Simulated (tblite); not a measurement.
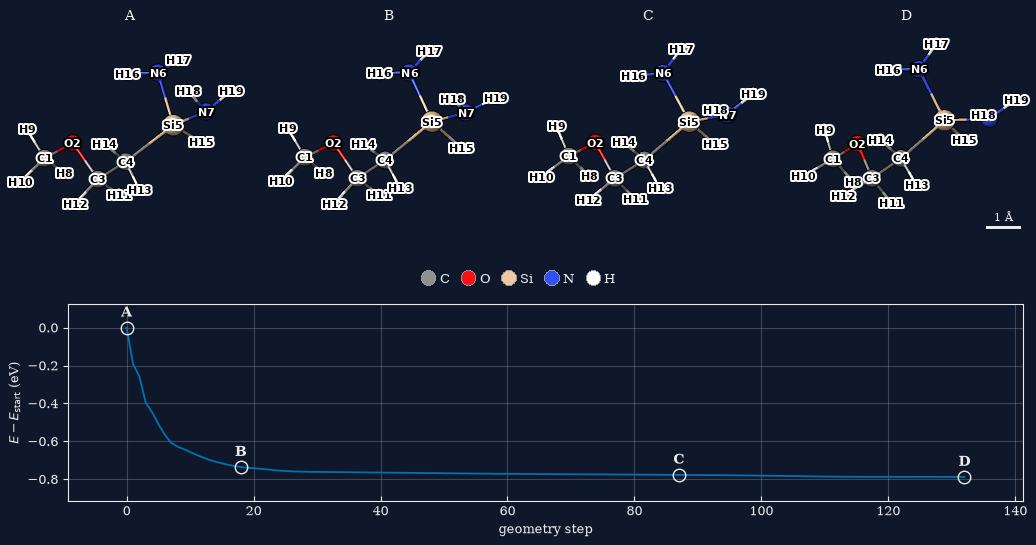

Frames of a relaxation of C$_{3}$H$_{12}$N$_{2}$OSi, marked on the history of the run. The picture is a ball-and-stick view, seen from a free direction.

Computed with GFN2-xTB geometry optimisation, gas phase in tblite. 

> What happens along the run?

The energy falls by 0.788 eV in 132 geometry steps. The largest move after the best rigid fit is that of H18, 0.89 Å. Largest moves by element: H 0.89 Å, N 0.49 Å, C 0.37 Å, Si 0.28 Å, O 0.25 Å. Some distances before and after: Si5–N6 1.681 → 1.730 Å, C4–Si5 1.862 → 1.899 Å, C1–O2 1.433 → 1.401 Å, C3–C4 1.533 → 1.515 Å. Among the angles between lasting bonds that change: N6–Si5–N7 95.6° → 113.1°, Si5–N7–H18 106.8° → 118.0°, Si5–N6–H17 108.9° → 118.9°. Among other motions, groups turn about Si5–N6 by about 25°. The run took 0.9 s on 1 thread of Arm Neoverse V1, on a shared host. From step 0 to 18: N and H atoms move most (0.38 Å), energy −0.736 eV. From step 18 to 87: H9 moves most (0.35 Å), energy −0.041 eV. From step 87 to 132: H9 moves most (0.39 Å), energy −0.011 eV.

```
step  E − E(0), eV
   0        0.0000
   1       -0.1908
   2       -0.2583
   3       -0.3961
   4       -0.4460
   5       -0.5089
   6       -0.5649
   7       -0.6075
   8       -0.6277
   9       -0.6411
  10       -0.6564
  16       -0.7236
  23       -0.7513
  29       -0.7609
  36       -0.7639
  42       -0.7660
  49       -0.7680
  55       -0.7702
  61       -0.7721
  68       -0.7735
  74       -0.7744
  81       -0.7755
  87       -0.7767
  93       -0.7782
 100       -0.7810
 106       -0.7839
 113       -0.7868
 119       -0.7874
 126       -0.7877
 132       -0.7880
```
